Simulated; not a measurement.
Below: the electronic bands of GaSb wire along [111], 14 atoms a period, H-terminated.

Computed with an electronic-structure code: DFT r2SCAN, plane waves, PAW; bands of a perfect wire at the PBE geometry; PAW set soft_1. Settings: cutoff 500 eV, 1×1×6 k-mesh, Fermi-Dirac occupations, smearing width 0.05 eV, PAW set soft 1. The program's warnings: k point list ram cut. Spin-orbit coupling is left out.

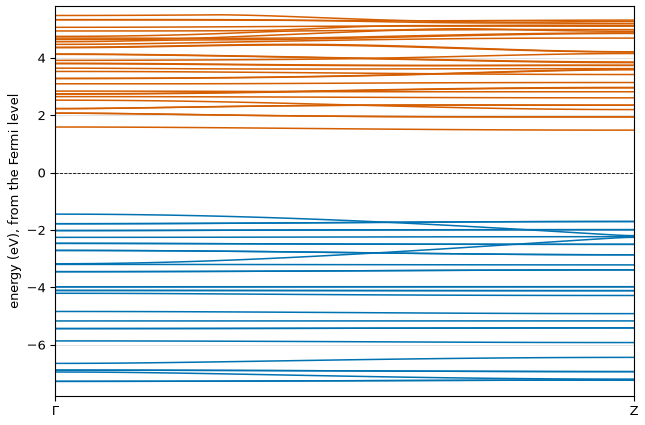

Electronic bands along the path; lines of filled and empty bands in two colours.

**Question.** Describe the result.

The 214 valence electrons fill 107 bands exactly, which allows a gap. On this path the gap is indirect, 2.93 eV, with the valence top at Γ and the conduction bottom at Z. The least direct gap is 3.04 eV.

Electronic bands along the path, in eV, zero at the Fermi level; v1 is the highest filled band, c1 the lowest empty one:

```
point     v4     v3     v2     v1    c1    c2    c3    c4
    Γ  -2.02  -1.78  -1.78  -1.44  1.59  2.07  2.08  2.23
    Z  -1.99  -1.99  -1.70  -1.70  1.48  1.94  1.95  2.20
```

Measured cost: 22 min on 4 threads of Arm Neoverse V1, shared host (SCF and bands, r2SCAN, Ga7Sb7H18, 32 atoms, k-mesh 1×1×6, cutoff 500 eV).

[Logs are printed without paths, hosts, clocks, repeated set-up lines and the standing remarks that a program may print on its own settings, such as how far it seeks lower states.]

[Hosts, paths, dates, database ids (printed as entryN), source tags and the programs' standing remarks are cut or masked in the printed files.]
